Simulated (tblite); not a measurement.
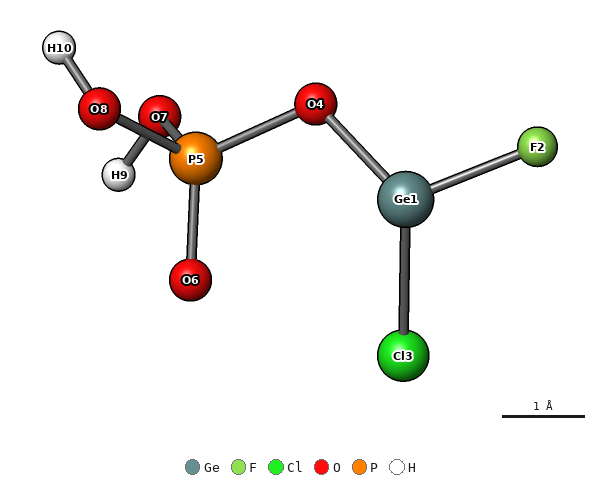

Figure 1. The input geometry (ball-and-stick view, seen at a tilt; atoms are numbered from 1 in the order of the input). Sticks mark near contacts.

**Geometry relaxation of GePH2ClO4F**

GePH2ClO4F, multiplicity 2, SMILES O=P(O)(O)[O][Ge]([F])[Cl], computed with GFN2-xTB geometry optimisation, gas phase (tblite 0.8.0).

**Log**
```
step      E/eV     max force
  0    -849.92498    3.065
  1    -850.36383    2.293
  2    -850.70662    1.349
  3    -850.76182    0.751
  4    -850.80514    0.558
  5    -850.82748    0.498
  6    -850.85116    0.522
  7    -850.87663    0.554
  8    -850.91866    0.632
  9    -850.95959    0.666
 10    -850.99191    0.589
 11    -851.01273    0.482
 12    -851.02959    0.391
 13    -851.04651    0.415
 14    -851.05856    0.335
 15    -851.06806    0.307
 16    -851.07731    0.285
 17    -851.08661    0.239
 18    -851.09318    0.208
 19    -851.09796    0.265
 20    -851.10343    0.320
 21    -851.11286    0.356
 22    -851.12549    0.410
 23    -851.13317    0.323
 24    -851.14025    0.284
 25    -851.14647    0.253
 26    -851.15050    0.397
 27    -851.15636    0.152
 28    -851.16003    0.150
 29    -851.16271    0.147
 30    -851.16680    0.189
 31    -851.17123    0.188
 32    -851.17477    0.165
 33    -851.17712    0.144
 34    -851.17931    0.148
 35    -851.18194    0.153
 36    -851.18476    0.111
 37    -851.18663    0.100
 38    -851.18782    0.122
 39    -851.18946    0.125
 40    -851.19085    0.099
 41    -851.19213    0.109
 42    -851.19363    0.152
 43    -851.19582    0.195
 44    -851.19926    0.233
 45    -851.20446    0.264
 46    -851.21099    0.255
 47    -851.21799    0.333
 48    -851.22415    0.244
 49    -851.22773    0.153
 50    -851.22981    0.147
 51    -851.23275    0.149
 52    -851.23580    0.170
 53    -851.23943    0.165
 54    -851.24363    0.184
 55    -851.24913    0.201
 56    -851.25515    0.184
 57    -851.25968    0.217
 58    -851.26209    0.205
 59    -851.26355    0.150
 60    -851.26484    0.142
 61    -851.26648    0.160
 62    -851.26869    0.138
 63    -851.27057    0.187
 64    -851.27198    0.123
 65    -851.27262    0.124
 66    -851.27332    0.083
 67    -851.27431    0.075
 68    -851.27575    0.109
 69    -851.27713    0.103
 70    -851.27782    0.070
 71    -851.27808    0.037
 72    -851.27825    0.028
 73    -851.27836    0.018
 74    -851.27842    0.016
 75    -851.27845    0.015
 76    -851.27848    0.019
 77    -851.27852    0.021
 78    -851.27857    0.018
 79    -851.27862    0.019
 80    -851.27867    0.020
 81    -851.27871    0.017
 82    -851.27873    0.017
 83    -851.27874    0.012
 84    -851.27875    0.009
 85    -851.27875    0.007
```

**Trajectory as extended XYZ (Å, eV, eV/Å), 11 of the 30 frames kept, from step=0 to step=85**
```
10
Properties=species:S:1:pos:R:3:forces:R:3 step=0 energy=-849.92498
Ge    2.0907    0.4627    0.7214   -0.1060  -1.2560   1.9730
F     3.4436    1.4606    0.2545    0.7160   0.7880  -0.8400
Cl    2.4607   -1.6396    0.3333    0.4730  -0.0560  -0.3090
O     0.5859    1.0178   -0.0468   -2.7620  -1.0420  -0.8270
P    -0.6737   -0.0729    0.1042   -1.1210  -1.5390   0.8780
O    -0.2889   -1.4274    0.5971   -0.3150   2.2340  -0.7120
O    -1.4909   -0.2339   -1.3589    0.6750   0.1540   1.5560
O    -1.7941    0.5798    1.2050    0.4730   0.2540  -2.9250
H    -1.8301   -1.1548   -1.4523    0.6640   1.0220   0.3410
H    -2.5520    1.0011    0.7059    1.3020  -0.5580   0.8660
10
Properties=species:S:1:pos:R:3:forces:R:3 step=9 energy=-850.95959
Ge    1.9459    0.3618    0.9102    0.4010  -0.3130  -0.1260
F     3.2880    1.4346    0.1428   -0.3910  -0.0680   0.0640
Cl    2.6842   -1.6055    0.2477   -0.0030   0.2600   0.0680
O     0.4832    0.8493   -0.1288   -0.4180  -0.0920   0.2250
P    -0.7504   -0.1328    0.1528    0.5790   0.1590  -0.2890
O    -0.2811   -1.4223    0.6676   -0.3540   0.2520  -0.0920
O    -1.5050   -0.1269   -1.2514    0.0180  -0.3210   0.2950
O    -1.7630    0.6142    1.1082    0.1400   0.0230   0.2510
H    -1.6802   -1.0462   -1.4416    0.0040  -0.0700  -0.2940
H    -2.4703    1.0672    0.6557    0.0240   0.1710  -0.1000
10
Properties=species:S:1:pos:R:3:forces:R:3 step=18 energy=-851.09318
Ge    1.9216    0.2352    0.9490    0.1350  -0.0230  -0.1490
F     3.0144    1.4386    0.1034    0.0030   0.0670   0.1100
Cl    2.8613   -1.5765    0.1867   -0.0950   0.0030   0.0030
O     0.4747    0.8010   -0.0640   -0.0980  -0.0910  -0.1590
P    -0.7743   -0.1392    0.1864    0.1410  -0.0250   0.0120
O    -0.3418   -1.4298    0.7253   -0.0630  -0.0130   0.0160
O    -1.5761   -0.1785   -1.1891    0.0210  -0.1000   0.0980
O    -1.7224    0.6952    1.1296   -0.1310  -0.0920   0.0370
H    -1.5538   -1.0514   -1.5834    0.1300   0.0980   0.0300
H    -2.3524    1.1990    0.6193   -0.0430   0.1760   0.0020
10
Properties=species:S:1:pos:R:3:forces:R:3 step=27 energy=-851.15636
Ge    1.9217    0.1727    0.8766   -0.0360   0.0890  -0.0150
F     2.9063    1.5618    0.1608    0.0220  -0.1060   0.0680
Cl    2.8834   -1.6267    0.1047   -0.0770   0.0830  -0.0720
O     0.4423    0.7097   -0.1164   -0.1170   0.0250  -0.0020
P    -0.8292   -0.1790    0.2292    0.1400  -0.0350  -0.0480
O    -0.3880   -1.4408    0.8277   -0.0930   0.0340   0.0650
O    -1.6387   -0.2739   -1.1344    0.0290  -0.0420   0.0610
O    -1.7831    0.6932    1.1250    0.0660  -0.0490   0.0630
H    -1.3332   -1.0133   -1.6554    0.0190  -0.0270  -0.0600
H    -2.2301    1.3899    0.6455    0.0460   0.0280  -0.0590
10
Properties=species:S:1:pos:R:3:forces:R:3 step=36 energy=-851.18476
Ge    1.8641    0.1768    0.8815    0.0920   0.0010   0.0340
F     2.9062    1.5504    0.2219   -0.0490  -0.0310   0.0490
Cl    2.8085   -1.5580   -0.0069   -0.0360  -0.0030  -0.0540
O     0.4064    0.6862   -0.1462   -0.0050  -0.0030   0.0240
P    -0.8436   -0.2115    0.2542    0.0750   0.0020  -0.0770
O    -0.4033   -1.4401    0.9199    0.0130   0.1080   0.0250
O    -1.6421   -0.3720   -1.1063   -0.0880   0.0040  -0.0130
O    -1.7870    0.7008    1.1168   -0.0210  -0.0590  -0.0350
H    -1.2399   -0.9984   -1.7066    0.0100  -0.0140   0.0690
H    -2.1179    1.4593    0.6350    0.0090  -0.0030  -0.0210
10
Properties=species:S:1:pos:R:3:forces:R:3 step=42 energy=-851.19363
Ge    1.8643    0.1720    0.9020   -0.0730  -0.1130  -0.0710
F     2.9108    1.5488    0.2743   -0.0180   0.0250   0.0340
Cl    2.7427   -1.5414   -0.0853    0.0130  -0.0010  -0.0210
O     0.4053    0.6925   -0.1512   -0.0560   0.0020  -0.0080
P    -0.8379   -0.2114    0.2497    0.0520   0.0740  -0.0030
O    -0.3759   -1.4119    0.9548    0.0000   0.0450   0.0030
O    -1.6558   -0.4230   -1.0936    0.1110   0.0170   0.0210
O    -1.8040    0.6953    1.0890   -0.0120  -0.0020   0.0830
H    -1.2151   -1.0126   -1.7031   -0.0020  -0.0470   0.0120
H    -2.0830    1.4853    0.6268   -0.0150   0.0000  -0.0500
10
Properties=species:S:1:pos:R:3:forces:R:3 step=51 energy=-851.23275
Ge    1.8184    0.0313    0.8742    0.0170  -0.0410  -0.0220
F     2.8353    1.5631    0.5263    0.0540  -0.0170   0.0210
Cl    2.5976   -1.5373   -0.4072    0.0640   0.0600  -0.0430
O     0.3696    0.7528   -0.1886   -0.0310  -0.0440   0.0150
P    -0.8198   -0.1559    0.2617    0.0080   0.1190  -0.0890
O    -0.2740   -1.2563    1.0953   -0.0920  -0.0680   0.0250
O    -1.6097   -0.5826   -1.0396    0.0170  -0.0290   0.0160
O    -1.8696    0.7266    1.0155    0.0410  -0.0110   0.0830
H    -1.1036   -1.1147   -1.6516    0.0310  -0.0570   0.0280
H    -1.9929    1.5666    0.5774   -0.1100   0.0880  -0.0340
10
Properties=species:S:1:pos:R:3:forces:R:3 step=60 energy=-851.26484
Ge    1.8219   -0.0640    0.8521    0.0330   0.0160  -0.0440
F     2.8838    1.4810    0.6897    0.0080   0.0000   0.0220
Cl    2.6309   -1.4362   -0.6222    0.0100   0.0100  -0.0130
O     0.3861    0.7614   -0.2146   -0.0290  -0.0210   0.0460
P    -0.8205   -0.0979    0.2537   -0.0160   0.0230   0.0060
O    -0.3037   -1.1875    1.1315    0.0170  -0.0350   0.0680
O    -1.5921   -0.6224   -1.0215   -0.0150   0.1030   0.0200
O    -1.8733    0.7956    0.9890    0.0070  -0.0790   0.0860
H    -1.0579   -1.2321   -1.5269   -0.0140  -0.0690  -0.0600
H    -2.1240    1.5956    0.5326   -0.0010   0.0530  -0.1310
10
Properties=species:S:1:pos:R:3:forces:R:3 step=69 energy=-851.27713
Ge    1.8576   -0.0949    0.8357   -0.0760  -0.0010  -0.0700
F     2.9336    1.4386    0.7710   -0.0100   0.0150   0.0100
Cl    2.6591   -1.3661   -0.7377   -0.0120   0.0070   0.0150
O     0.4037    0.7682   -0.1679    0.0500   0.0030   0.0400
P    -0.8178   -0.0820    0.2815    0.0380   0.0030  -0.0250
O    -0.3234   -1.1790    1.1610   -0.0160  -0.0180   0.0190
O    -1.5770   -0.5788   -1.0169   -0.0070  -0.0090   0.0340
O    -1.8780    0.8336    0.9822    0.0460  -0.0360  -0.0100
H    -1.1191   -1.2892   -1.4655   -0.0020   0.0190   0.0090
H    -2.1874    1.5432    0.4201   -0.0130   0.0170  -0.0210
10
Properties=species:S:1:pos:R:3:forces:R:3 step=78 energy=-851.27857
Ge    1.8557   -0.1084    0.8232   -0.0130   0.0010   0.0040
F     2.9170    1.4367    0.7982    0.0010   0.0110   0.0030
Cl    2.6549   -1.3492   -0.7737    0.0000  -0.0080  -0.0050
O     0.4116    0.7610   -0.1615    0.0070  -0.0060  -0.0010
P    -0.8150   -0.0827    0.2893    0.0080  -0.0080  -0.0060
O    -0.3318   -1.1760    1.1791    0.0020   0.0010   0.0040
O    -1.5742   -0.5869   -1.0049   -0.0020  -0.0060  -0.0170
O    -1.8725    0.8457    0.9735    0.0070   0.0010   0.0150
H    -1.1121   -1.2916   -1.4579   -0.0040   0.0100   0.0090
H    -2.1822    1.5450    0.3981   -0.0060   0.0020  -0.0050
10
Properties=species:S:1:pos:R:3:forces:R:3 step=85 energy=-851.27875
Ge    1.8563   -0.1050    0.8251   -0.0010   0.0020  -0.0020
F     2.9124    1.4456    0.7948    0.0000  -0.0020   0.0030
Cl    2.6524   -1.3587   -0.7648    0.0030  -0.0010   0.0010
O     0.4155    0.7576   -0.1643    0.0050   0.0030  -0.0030
P    -0.8124   -0.0836    0.2874   -0.0010  -0.0010   0.0000
O    -0.3305   -1.1794    1.1744    0.0000   0.0030  -0.0010
O    -1.5750   -0.5808   -1.0077   -0.0030  -0.0050   0.0000
O    -1.8647    0.8468    0.9772    0.0000   0.0020   0.0020
H    -1.1162   -1.2885   -1.4590   -0.0020   0.0030  -0.0010
H    -2.1865    1.5396    0.4001    0.0010  -0.0040   0.0000
```

This output came from the following input.

**Input**
```
{"job": {"kind": "relax", "xc": "GFN2-xTB", "basis": "xTB"}, "charge": 0, "multiplicity": 2}
Ge     2.090743     0.462746     0.721406
F      3.443588     1.460577     0.254461
Cl     2.460669    -1.639555     0.333271
O      0.585881     1.017815    -0.046770
P     -0.673652    -0.072920     0.104202
O     -0.288864    -1.427359     0.597147
O     -1.490918    -0.233885    -1.358944
O     -1.794053     0.579823     1.205046
H     -1.830111    -1.154780    -1.452293
H     -2.551989     1.001092     0.705877
```

The first line tells a small driver script what to run in tblite; the rest is the geometry in Å.

Launched with:
```bash
OMP_NUM_THREADS=1 python <driver script> task.json out
```

**Summary**

| quantity | value |
| --- | --- |
| outcome | converged |
| total energy | −851.2788 eV |
| hardware | 1 CPU thread, shared host |
| wall time | 3.1 s |
| peak memory | 0.18 GiB |

Hardware used: one thread of Arm Neoverse V2. The machine was shared with other jobs.
